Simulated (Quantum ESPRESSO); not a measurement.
# Infrared lines of ScAlN₂

ScAlN₂ in the tetragonal space group P4/mmm, with a = 3.011 Å and c = 4.277 Å. The modes were computed with LDA in Quantum ESPRESSO (a plane-wave cutoff of 680 eV and 12 × 12 × 8 k-points), at the computed lattice constants. Each line is drawn with a width of 8 cm⁻¹, chosen for the plot; the lines are those of transverse modes, and the longitudinal ones of polar modes lie higher.

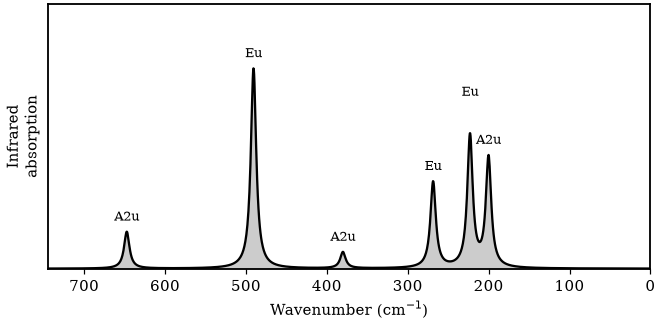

Of the 12 modes at the zone centre three are acoustic. The other 9 lie at six frequencies. In the infrared spectrum the Eu mode at 490.6 cm⁻¹ is the strongest.

| frequency (cm⁻¹) | modes | symmetry | infrared (strongest = 100) |
| --- | --- | --- | --- |
| 200.1 | 1 | A2u | 55 |
| 223.0 | 2 | Eu | 66 |
| 268.6 | 2 | Eu | 43 |
| 380.1 | 1 | A2u | 8.1 |
| 490.6 | 2 | Eu | 100 |
| 647.3 | 1 | A2u | 18 |

The structure was drawn up for calculations; no measured crystal of this kind stands behind it.

Wall times in the study that this comes from, which may hold more runs than are used here (LDA, ScAlN2, 4 atoms, k-mesh 12×12×8, cutoff 50 Ry), on shared hosts:

| program | run | hardware | wall time |
| --- | --- | --- | --- |
| Quantum ESPRESSO's pw.x | SCF | 4 MPI ranks of Intel Xeon at 2.70GHz | 22 s |
| Quantum ESPRESSO's ph.x | phonons by linear response | 4 MPI ranks of Intel Xeon at 2.70GHz | 8.1 min |
| Quantum ESPRESSO's dynmat.x | zone-centre modes, IR and Raman | 1 thread of Intel Xeon at 2.70GHz | 0.73 s |

Each time is that of one step. Some steps read the files of earlier runs, which need not all be listed here.

[This study's Quantum ESPRESSO runs used version 7.5.]
